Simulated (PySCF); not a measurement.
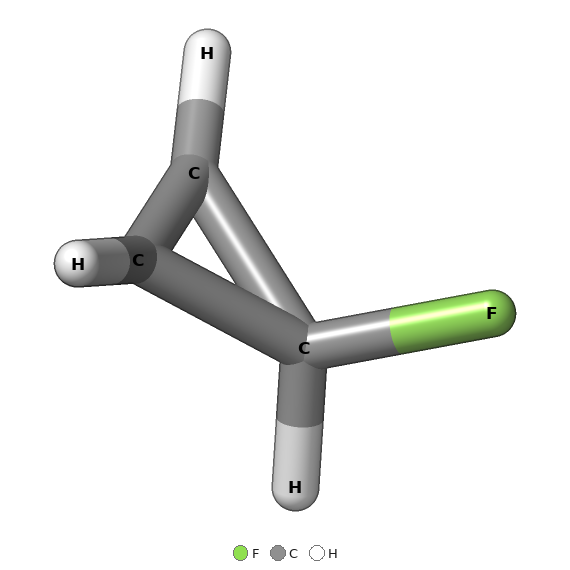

Geometry: a frame of a GFN2-xTB molecular-dynamics simulation, not a minimum. Level of theory: PBE0/pcSseg-1, gas phase (PySCF 2.14.0).

> What is the dipole moment?

2.06 D.

> Estimate the LUMO energy (Kohn–Sham orbital).

−0.76 eV.

> Estimate the HOMO energy (Kohn–Sham orbital).

−8.13 eV.

Time and hardware: the PBE0/pcSseg-1 NMR shielding run behind this (7 atoms in its input) needed 3.1 s of wall time on one thread (processor not recorded).
